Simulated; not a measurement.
**What other settings do to the phonons of GeCl2 (built on the sites of a database entry of GeI2)**

Wanted: the effect of changed and faulty phonon settings on GeCl2 (built on the sites of a database entry of GeI2).

Method: DFT PBEsol, scalar-relativistic, plane waves, PAW.

The structure was built from a prototype and need not be the compound's stable phase.

### Step 1. The starting structure

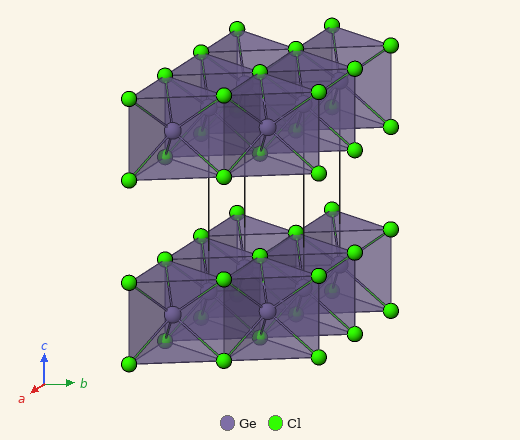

The cell as given, slightly off an axis (germanium purple, chlorine green). 2×1×1 cells are drawn. Some periodic images of atoms are drawn too.

### Step 2. Linear response at the zone centre

The cell comes from relaxations at this level that are not shown. The zone centre comes first: it holds the modes that light can see, as far as symmetry allows. The response to a homogeneous field gives the Born charges and the dielectric tensor, and its change with displacement the Raman tensors.

input.yaml reads:

```yaml
crystal:
  lattice:
    - [3.7024191924, 3.0466e-06, 0.0]
    - [-1.8512122346, 3.2063875528, 0.0]
    - [0.0, 0.0, 7.3641441205]
  atoms:
    - { symbol: Ge, position: [0.0, 0.0, 0.0] }
    - { symbol: Cl, position: [0.3333333333, 0.6666666667, 0.2215511857] }
    - { symbol: Cl, position: [0.3333333333, 0.6666666667, 0.7784488143] }
kpoints:
  mp_grid: { grid: [6, 6, 4] }
hamiltonian:
  xc: pbesol
scf:
  occupations: { method: fixed }
output:
  eigenvalues: true
phonons:
  method: dfpt
  dielectric: true
  rigid_motions: translations
  raman: true
```

On the command line:

```bash
$ dft run input.yaml --threads 4 --pin off --max-ram 7168MiB --backend cpu --events-out ev --progress --plain --runs-dir out
```

Numbers of over 12 decimals in the logs are rounded to 6 here.

The program printed:

```text
Engine: dft, aarch64-unknown-linux-gnu
Pseudopotentials: kind: paw
Pseudopotential: Ge, paw, valence charge 14, recommended cutoff 420 eV (normal), Ge.paw
Pseudopotential: Cl, paw, valence charge 7, recommended cutoff 420 eV (normal), Cl.paw
Functional definition: PBEsol
  exchange = pbesol_x
  correlation = pbesol_c
Crystal: 3 atoms, lattice volume = 87.423 Å³
Basis set: ecut = 420 eV, 1741 PW (Γ), exchange–correlation on 50×50×100 points (8 copies of the dense FFT grid, shifted against one another)
Bands: 18, of which v1, the nominal top of the filled ones, is band 14 counted from 1 (13 counted from 0)
Symmetry: 12 space group operations
k-points: 47 of 144 (irreducible under 2 space group operations, time reversal used)
Non-local potential: Ge, projectors of the file, l = 0: 2, l = 1: 2, l = 2: 3, l = 3: 1
Non-local potential: Cl, projectors of the file, l = 0: 2, l = 1: 2, l = 2: 2
PAW form: soft (Blöchl's): semilocal exchange-correlation on the pseudo side does not see the compensation charge
PAW frozen core: Ge, regenerated for the run's functional, and the local potential with it (the file was generated under x = pbe(κ = 0.804, μ = 0.219515), c = pbe(β = 0.066725))
PAW frozen core: Cl, regenerated for the run's functional, and the local potential with it (the file was generated under x = pbe(κ = 0.804, μ = 0.219515), c = pbe(β = 0.066725))
PAW one-centre angular grid: Ge, 590 points (default); XC on 64 Gauss nodes
PAW one-centre angular grid: Cl, 110 points (default); XC on 64 Gauss nodes
Initial density: superposition of atomic densities (neutral atoms: chi_scale 0, normalization atom), corrected by the library's trained network
Initial wavefunctions: pseudopotential atomic-orbital guess
Functional: x = pbesol(κ = 0.804, μ = 0.123457), c = pbesol(β = 0.046)
SCF iter   1: F=—  HF=-6377.035681 eV  |F-HF|=—  |Δ(HF+E_count)|=         —  Δρ=4.29e-3  dr2=2.35e-2  ethr=1.77e-3  ⟨swp⟩=4.3  Hψ=3579  notcnv=0  defer=58
preconditioner: auto → Resta (q_TF=auto, 2.257 Å⁻¹)  ε∞=3.7  [insulator: Δε(μ)=2.575 eV  Ē_g=10.345 eV  n_scr=22 (ndim 8)  ℏωp=16.8 eV  f_vac=0.219  ε∞_Penn≈3.7]
SCF iter   2: F=—  HF=-6377.028815 eV  |F-HF|=—  |Δ(HF+E_count)|=   6.87e-3  Δρ=1.57e-3  dr2=2.69e-3  ethr=8.38e-5  ⟨swp⟩=2.7  Hψ=1631  notcnv=0  defer=90
SCF iter   3: F=—  HF=-6377.028208 eV  |F-HF|=—  |Δ(HF+E_count)|=   6.06e-4  Δρ=5.69e-4  dr2=4.64e-4  ethr=9.60e-6  ⟨swp⟩=3.0  Hψ=1585  notcnv=0  defer=91
SCF iter   4: F=—  HF=-6377.028249 eV  |F-HF|=—  |Δ(HF+E_count)|=   4.09e-5  Δρ=2.19e-4  dr2=6.78e-5  ethr=1.66e-6  ⟨swp⟩=2.0  Hψ=1589  notcnv=0  defer=90
SCF iter   5: F=—  HF=-6377.028250 eV  |F-HF|=—  |Δ(HF+E_count)|=   5.02e-7  Δρ=8.56e-5  dr2=1.08e-5  ethr=2.42e-7  ⟨swp⟩=2.0  Hψ=1509  notcnv=0  defer=47
SCF iter   6: F=—  HF=-6377.028262 eV  |F-HF|=—  |Δ(HF+E_count)|=   1.26e-5  Δρ=1.97e-5  dr2=4.50e-7  ethr=3.85e-8  ⟨swp⟩=2.0  Hψ=1146  notcnv=0  defer=47
SCF iter   7: F=—  HF=-6377.028267 eV  |F-HF|=—  |Δ(HF+E_count)|=   4.85e-6  Δρ=4.10e-6  dr2=1.90e-8  ethr=1.61e-9  ⟨swp⟩=2.0  Hψ=1149  notcnv=0  defer=13
SCF iter   8: F=—  HF=-6377.028267 eV  |F-HF|=—  |Δ(HF+E_count)|=   9.34e-8  Δρ=7.14e-7  dr2=4.44e-10  ethr=6.78e-11  ⟨swp⟩=2.2  Hψ=1359  notcnv=0  defer=29
SCF iter   9: F=-6377.028267 eV  HF=-6377.028267 eV  |F-HF|=3.09e-11  |Δ(HF+E_count)|=   2.29e-9  Δρ=1.29e-7  dr2=1.53e-11  ethr=1.00e-12  ⟨swp⟩=10.1  Hψ=5405  notcnv=0
SCF 1 converged in 9 iterations: F = -6377.028267 eV  dr2 = 1.53e-11
  greatest PAW one-centre occupation: 0.999 electrons in one spin orbital (limit 2), on the Ge atom at site 0 (counted from 0), in its partial waves of l = 2
DFPT response loops at Γ: preconditioner auto → none (the input reference at scf.mixing.eps_inf says where Resta's filter doesn't serve); β = 0.50; Broyden in place of MSR1
── the response to a field inside a basis, on 12×12×6 k-points: an SCF that follows is theirs, and a resumed run solves both again ──
Bands: 15, of which v1, the nominal top of the filled ones, is band 14 counted from 1 (13 counted from 0)
k-points: 126 of 864 (irreducible under 4 space group operations, time reversal used)
Initial density: handed on by an earlier stage of this run
Initial wavefunctions: pseudopotential atomic-orbital guess (no wavefunctions were taken with the density)
Eigensolver: Dense (126 Hₖ)
SCF iter   1: F=—  HF=-6377.024583 eV  |F-HF|=—  |Δ(HF+E_count)|=         —  Δρ=1.13e-4  dr2=2.40e-6  ethr=1.00e-1
preconditioner: auto → Resta (q_TF=auto, 2.257 Å⁻¹)  ε∞=5.0  [insulator: Δε(μ)=2.637 eV  Ē_g=8.398 eV  n_scr=22 (ndim 8)  ℏωp=16.8 eV  f_vac=0.216  ε∞_Penn≈5.0]
SCF iter   2: F=—  HF=-6377.024583 eV  |F-HF|=—  |Δ(HF+E_count)|=   5.84e-7  Δρ=7.99e-5  dr2=2.03e-6  ethr=8.57e-9
SCF iter   3: F=—  HF=-6377.024583 eV  |F-HF|=—  |Δ(HF+E_count)|=   4.77e-7  Δρ=2.35e-5  dr2=1.63e-7  ethr=7.23e-9
SCF iter   4: F=—  HF=-6377.024583 eV  |F-HF|=—  |Δ(HF+E_count)|=   7.02e-8  Δρ=2.45e-6  dr2=4.50e-9  ethr=5.82e-10
SCF iter   5: F=—  HF=-6377.024583 eV  |F-HF|=—  |Δ(HF+E_count)|=   3.65e-9  Δρ=6.25e-7  dr2=8.45e-10  ethr=1.61e-11
SCF iter   6: F=—  HF=-6377.024583 eV  |F-HF|=—  |Δ(HF+E_count)|=  1.22e-10  Δρ=2.07e-7  dr2=1.06e-10  ethr=3.02e-12
SCF iter   7: F=-6377.024583 eV  HF=-6377.024583 eV  |F-HF|=1.09e-11  |Δ(HF+E_count)|=  5.37e-11  Δρ=5.08e-8  dr2=5.27e-12  ethr=1.00e-12
SCF 1 converged in 7 iterations: F = -6377.024583 eV  dr2 = 5.27e-12
  greatest PAW one-centre occupation: 0.998 electrons in one spin orbital (limit 2), on the Ge atom at site 0 (counted from 0), in its partial waves of l = 2
DFPT response loops at Γ: mixed as the last ones told, above
DFPT response loops at Γ: mixed as the last ones told, above
SCF converged after 9 iterations
Free energy (F): -6377.028267 eV
Harris-Foulkes:  -6377.028267 eV  (|F-HF|=3.09e-11)
Internal energy: -6377.028267 eV  (E = F + TS)
E sigma→0 (E₀):  -6377.028267 eV
Fermi energy:    1.835490 eV
--- Per-component energies (eV) ---
  E_band       = -283.314689
  E_kinetic    = 428.500606
  E_local      = -4088.822593  (includes V_loc(G=0)·N_el)
  E_nonlocal   = 470.968480
  E_hartree    = 1751.709895
  E_xc         = -285.365085
  E_vxc        = -305.033098  (∫ρ·V_xc dr)
  E_paw        = -3254.182440  (= ΣΔE_a)
  E_vpaw       = -292.348414  (= ΣTr[D̂ρ^β])
  E_aug_tail   = 0.000505  (compensation charges beyond the density's cutoff)
  E_ewald      = -1400.912437
  E_core_change = 1.074800  (= ΣΔE_core)
  E_smearing   = -0.000000  (= −TS)
  E_closure    = 0.000000  (closes the sum)
  Σ components = -6377.028267   (vs F -6377.028267, Δ=0.00e0)
--- Band table (eV; the first three rows and the last of 47) ---
  k-point 0: bands = [... 10 lower, 0.1356, 0.6820, 0.6820, 1.0346, 5.3262, 6.1293, 6.1293, 9.1670]
  k-point 1: bands = [... 10 lower, 0.1426, 0.6729, 0.6729, 1.2173, 5.2140, 6.1340, 6.1340, 9.5165]
  k-point 2: bands = [... 10 lower, 0.1498, 0.6636, 0.6636, 1.3605, 5.1091, 6.1387, 6.1387, 9.9383]
  k-point 46: bands = [... 10 lower, -1.3246, -0.1672, 0.5455, 1.5312, 4.7527, 6.4360, 6.6785, 10.3618]
--- Phonons (Γ-DFPT): 4 representative perturbations + reference, on 47 of 144 k-points (Σ response iterations 14) ---
  k mesh reduced under 2 symmetry operations, with k and −k counted as one. Each operation leaves every solved perturbation unchanged. A smaller set is not considered because the run solves the response to a homogeneous field
  ASR residual: 2.775e-4 → 0.000e0 eV/Å²; symmetrization residual: 1.123e-4 eV/Å²
  ASR residual per site (eV/Å²): 1.08e-4 2.78e-4 2.78e-4
  Γ frequencies (cm⁻¹): 0.00 0.00 0.00 82.33 82.33 103.29 103.29 231.67 266.12
  ε∞ (high-frequency dielectric tensor):
        4.611230     0.000000     0.000000
        0.000000     4.611230    -0.000000
        0.000000    -0.000000     2.741119
  ε⁰ (static dielectric tensor: ions relaxed, cell fixed):
       33.786629     0.000000    -0.000000
        0.000000    33.786629     0.000000
       -0.000000     0.000000     3.135294
  ε⁰ − ε∞ (ionic part):
       29.175399     0.000000    -0.000000
        0.000000    29.175399     0.000000
       -0.000000     0.000000     0.394175
  softest optical mode at Γ: 82.33 cm⁻¹; the repairs (sum rule, projections) moved no ω² at Γ by more than (3.14 cm⁻¹)²
  Born effective charges Z* (e; rows j = field, columns β = displacement):
    site 0:
         3.55021    0.00000   -0.00000
         0.00000    3.55021   -0.00000
         0.00000   -0.00000    1.33395
    site 1:
        -1.77511   -0.00000   -0.00000
        -0.00000   -1.77511   -0.00000
        -0.00000   -0.00000   -0.66698
    site 2:
        -1.77511   -0.00000    0.00000
        -0.00000   -1.77511    0.00000
         0.00000    0.00000   -0.66698
  Z* charge neutrality: 1.160e-3 e pre-enforcement
  solved inside a basis spanned on kpoints, on 12×12×6 k-points: ε∞ is read to err by 1.2e-2, Z* by 1.5e-2 e (field_mesh: kpoints solves on kpoints); Z* is corrected for what the basis lacks
  Raman tensors (in the event stream and the table raman_tensors.tsv): an entry may err by 1.5e-2 Å², one of the second-order susceptibility by 5.8e-2 pm/V (basis, points and sum rule); their sum over the sites missed zero by 8.299e-5 Å² ahead of its enforcement
  optical modes at Γ without the LO–TO term, one row a degenerate level:
      ω (cm⁻¹)  modes    IR ((D/Å)²/amu)  static Raman (Å⁴/amu)  depolarisation
         82.33      2            16.2099                98.3226           0.750
        103.29      2             0.0000                 0.5138           0.750
        231.67      1             0.0000                46.2635           0.095
        266.12      1             1.1443                 0.0000               —
  optical modes at Γ + LO–TO along q̂ = [1.0000, 0.0000, 0.0000]:
      ω (cm⁻¹)  modes    IR ((D/Å)²/amu)  static Raman (Å⁴/amu)  depolarisation
         82.33      1             8.1050                49.1613           0.750
        103.29      2             0.0000                 0.5138           0.750
        222.84      1             8.1050                 1.2941           0.750
        231.67      1             0.0000                46.2635           0.095
        266.12      1             1.1443                 0.0000               —
  optical modes at Γ + LO–TO along q̂ = [0.0000, 1.0000, 0.0000]:
      ω (cm⁻¹)  modes    IR ((D/Å)²/amu)  static Raman (Å⁴/amu)  depolarisation
         82.33      1             8.1050                49.1613           0.750
        103.29      2             0.0000                 0.5138           0.750
        222.84      1             8.1050                 1.2941           0.750
        231.67      1             0.0000                46.2635           0.095
        266.12      1             1.1443                 0.0000               —
  optical modes at Γ + LO–TO along q̂ = [0.0000, 0.0000, 1.0000]:
      ω (cm⁻¹)  modes    IR ((D/Å)²/amu)  static Raman (Å⁴/amu)  depolarisation
         82.33      2            16.2099                98.3226           0.750
        103.29      2             0.0000                 0.5138           0.750
        231.67      1             0.0000                46.2635           0.095
        284.62      1             1.1443                 0.0000               —
```

Wall time 4.3 min (4 threads of Arm Neoverse V1, shared host); peak memory 1.6 GiB; 17 min of CPU time.

Numbers from this step:

* gap on the k-mesh: 2.638 eV
* volume per atom: 29.14 Å³
* sum-rule residual before enforcement: 2.78e-4 eV/Å²
* miss of the charge sum rule: 0.001160 e
* estimated error of the dielectric tensor: 0.01211
* estimated error of the Born charges: 0.01500 e
* point group: -6m2
* highest optical mode at the zone centre (no LO-TO term): 266.1 cm⁻¹
* lowest optical zone-centre mode: 82.33 cm⁻¹
* mean high-frequency dielectric constant: 3.988
* largest Born charge (third of the trace): 2.811 e
* mean static dielectric constant: 23.57
* top of the zone-centre spectrum with the field: 284.6 cm⁻¹

Without the LO-TO term. Patterns of degenerate modes are one choice out of their space. The modes at Γ (shares of kinetic energy by element, %):

```tsv
mode	frequency (cm⁻¹)	symmetry	Ge %	Cl %
1	0.0	acoustic	51	49
2	0.0	acoustic	51	49
3	0.0	acoustic	51	49
4	82.3	E'	49	51
5	82.3	E'	49	51
6	103.3	E''	0	100
7	103.3	E''	0	100
8	231.7	A1'	0	100
9	266.1	A2''	49	51
```

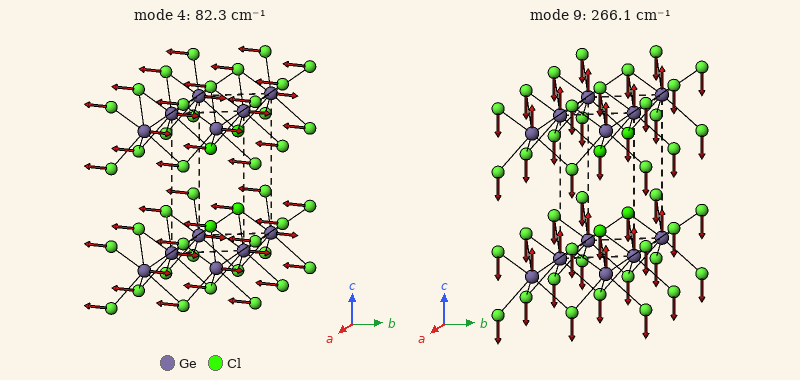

Displacement patterns of modes 4 and 9 at Γ; arrows are exaggerated. 2×1×1 cells are drawn. Some periodic images of atoms are drawn too.

Before it was imposed, the acoustic sum rule was missed by 2.8e-4 eV/Å² and the charge sum rule by 0.0012 e. Small misses are needed for a sound result but don't prove that mesh and cutoff are converged. The lowest optical mode is real, 82.3 cm⁻¹.

### Step 3. Response at finite wavevector

The mesh has a single point along some directions, so zone-edge points there are not solved. Linear response on a 3×3×1 q mesh gives force constants as far as a supercell of that size would, and the tensors from the zone-centre run are typed in so that the long-range dipole term is interpolated apart.

input.yaml, the sections that differ from step 2:

```yaml
phonons:
  method: dfpt
  qmesh: [3, 3, 1]
  temperatures: { t_max: 1000, t_step: 50 }
  qpath:
    path:
      - [[0.0, 0.0, 0.0], [0.5, 0.0, 0.0], [0.33333333, 0.33333333, 0.0], [0.0, 0.0, 0.0], [0.0, 0.0, 0.5], [0.5, 0.0, 0.5], [0.33333333, 0.33333333, 0.5], [0.0, 0.0, 0.5]]
      - [[0.5, 0.0, 0.5], [0.5, 0.0, 0.0]]
      - [[0.33333333, 0.33333333, 0.5], [0.33333333, 0.33333333, 0.0]]
    npoints: 10
  non_analytic_term:
    high_frequency_dielectric_tensor: [[4.6112, 0.0, 0.0], [0.0, 4.6112, 0.0], [0.0, 0.0, 2.7411]]
    born_effective_charges:
      - { species: Ge, tensor: [[3.5502, 0.0, 0.0], [0.0, 3.5502, 0.0], [0.0, 0.0, 1.334]] }
      - { species: Cl, tensor: [[-1.7751, 0.0, 0.0], [0.0, -1.7751, 0.0], [0.0, 0.0, -0.667]] }
      - { species: Cl, tensor: [[-1.7751, 0.0, 0.0], [0.0, -1.7751, 0.0], [0.0, 0.0, -0.667]] }
    source: "zone-centre run at this cell"
# crystal, kpoints, hamiltonian, scf, output: as in step 2
```

The program printed:

```text
Warning: phonons: the dynamical matrix that this run interpolates holds no multipole term above the dipole-dipole one, and a site of this crystal is no centre of inversion, so its interpolated transverse optical and acoustic branches and sound speeds can stay off near Gamma, and the density of states and the thermodynamics with them. What a run solves at a wave vector of phonons.qpoints, Gamma apart, where the deck admits one, is free of this, and under fd what a larger phonons.supercell samples
[...]
Crystal: 3 atoms, lattice volume = 87.423 Å³
Basis set: ecut = 420 eV, 1741 PW (Γ), exchange–correlation on 50×50×100 points (8 copies of the dense FFT grid, shifted against one another)
Bands: 18, of which v1, the nominal top of the filled ones, is band 14 counted from 1 (13 counted from 0)
Symmetry: 12 space group operations
k-points: 21 of 144 (time reversal used)
[...]
SCF iter   1: F=—  HF=-6377.035844 eV  |F-HF|=—  |Δ(HF+E_count)|=         —  Δρ=4.29e-3  dr2=2.35e-2  ethr=1.77e-3  ⟨swp⟩=4.4  Hψ=1597  notcnv=0  defer=26
[...]
SCF iter  10: F=-6377.028267 eV  HF=-6377.028267 eV  |F-HF|=9.09e-13  |Δ(HF+E_count)|=  3.55e-11  Δρ=2.53e-8  dr2=8.94e-13  ethr=1.00e-12  ⟨swp⟩=8.5  Hψ=2001  notcnv=0
SCF 1 converged in 10 iterations: F = -6377.028267 eV  dr2 = 8.94e-13
[...]
NSCF: frozen V_eff on 21 k-points
[...]
DFPT response loops at q = (0, 0, 0) (fractional): preconditioner auto → none (the input reference at scf.mixing.eps_inf says where Resta's filter doesn't serve); β = 0.50; Broyden in place of MSR1
[...]
WARN: phonons: 4 modes above zero would be rigid motions if what is in doubt were free, and are counted in the zero-point energy, free energy, entropy and heat capacity. With what each adds to F at 1000 K, by the weight of its row in the mesh: 0.72 cm⁻¹ (-0.000 eV; rigid weight 1.000, of which rotation 0.000), 1.35 cm⁻¹ (-0.000 eV; rigid weight 1.000, of which rotation 0.000), 1.82 cm⁻¹ (-0.000 eV; rigid weight 1.000 [...]
SCF converged after 10 iterations
Free energy (F): -6377.028267 eV
[...]
Internal energy: -6377.028267 eV  (E = F + TS)
E sigma→0 (E₀):  -6377.028267 eV
Fermi energy:    1.835491 eV
[...]
--- Band table (eV; the first three rows and the last of 21) ---
  k-point 0: bands = [... 10 lower, 0.1356, 0.6820, 0.6820, 1.0346, 5.3262, 6.1293, 6.1293, 9.1670]
  k-point 1: bands = [... 10 lower, 0.1426, 0.6729, 0.6729, 1.2173, 5.2140, 6.1340, 6.1340, 9.5165]
  k-point 2: bands = [... 10 lower, 0.1498, 0.6636, 0.6636, 1.3605, 5.1091, 6.1387, 6.1387, 9.9383]
  k-point 20: bands = [... 10 lower, -1.5765, -0.7207, 0.4727, 1.6502, 4.6091, 6.9811, 6.9964, 11.2987]
--- Phonons (Γ-DFPT): 4 representative perturbations + reference (Σ response iterations 14) ---
  ASR residual: 2.062e-4 → 0.000e0 eV/Å²; symmetrization residual: 3.394e-6 eV/Å²
  ASR residual per site (eV/Å²): 4.39e-5 2.06e-4 2.06e-4
  Γ frequencies (cm⁻¹): 0.00 0.00 0.00 82.32 82.32 103.29 103.29 231.67 266.12
--- Phonons (arbitrary-q DFPT): 3 irreducible q on the 3×3×1 mesh ---
  q = [0.0000, 0.0000, 0.0000] (star 1, of the zone-centre solve; hermiticity 6.31e-7, symmetrization 1.82e-7): -0.00 -0.00 -0.00 82.32 82.32 103.29 103.29 231.67 266.12
  q = [0.0000, 0.3333, 0.0000] (star 6, 6 solved perturbations in 651 linear systems a pass and spin channel, the states on 144 of 144 k-point pairs; hermiticity 7.57e-7, symmetrization 7.74e-7): -43.62 12.61 65.70 77.10 109.61 119.27 196.94 198.54 230.77
[...]
sum rule: each row above includes the acoustic sum rule's correction from the zone centre's row sums; it moved no ω² by more than (1.26 cm⁻¹)²
  mesh force constants: q→R imaginary residual 0.00e0; ASR residual 2.062e-4 → 0.000e0 eV/Å²; symmetrization residual 1.554e-15 eV/Å²
  interpolated dispersion: 94 rows × 9 modes
  density of states and harmonic sums: on the 21×21×9 q-mesh, interpolated from the force constants of a 3×3×1 supercell (with the dipole–dipole term of supplied tensors)
  largest difference from the sums on the solved wave vectors: F 1.08e-1 eV, S 1.23e-4 and C_V 2.37e-5 eV/K
  zero-point energy: 0.063181 eV/cell   skipped modes (ω ≤ 0): 386, of them read as no rigid motion or as one in doubt: 383 (1.619e0 modes/cell left out, lowest -116.64 cm⁻¹)   rigid motions above zero, counted: 4   left out of the sums: 1.80e-1 of the cell's modes: C_V's classical limit lies that fraction below 3 k_B per atom; for a crystal, a wire or a layer, F and S can be off by more, and a phonons.interpolated_qmesh denser along its periods is the remedy for the sampling
```

Run time: 53 s. Hardware: 4 threads; peak memory 0.82 GiB.

Numbers from this step:

- sum-rule residual before enforcement: 2.06e-4 eV/Å²
- lowest optical zone-centre mode: 82.32 cm⁻¹
- lowest mode on the q mesh (acoustic modes at Γ apart): -116.6 cm⁻¹
- highest frequency at a solved wavevector (no LO-TO term at Γ): 266.1 cm⁻¹

Frequencies (cm⁻¹) solved at each irreducible wavevector; negative means imaginary. Frequencies by wavevector, by row:

```tsv
q in reciprocal lattice units	star	mode 1	mode 2	mode 3	mode 4	mode 5	mode 6	mode 7	mode 8	mode 9
0 0 0	1	0	0	0	82.3	82.3	103.3	103.3	231.7	266.1
0 0.3333 0	6	-43.6	12.6	65.7	77.1	109.6	119.3	196.9	198.5	230.8
0.3333 0.3333 0	2	-116.6	-40.4	58.6	114.8	127.3	150.7	172.7	179.6	220.9
```

Symmetry leaves 3 wavevectors to solve. The lowest mode among them, the acoustic zeros apart, lies at q = (0.333, 0.333, 0) and is imaginary, 116.6i cm⁻¹, so the energy falls along it.

[end of part 1 of 2]

[Logs are printed without paths, hosts, clocks, repeated set-up lines and the standing remarks that a program may print on its own settings, such as how far it seeks lower states.]

[Hosts, paths, dates, database ids (printed as entryN), source tags and the programs' standing remarks are cut or masked in the printed files.]
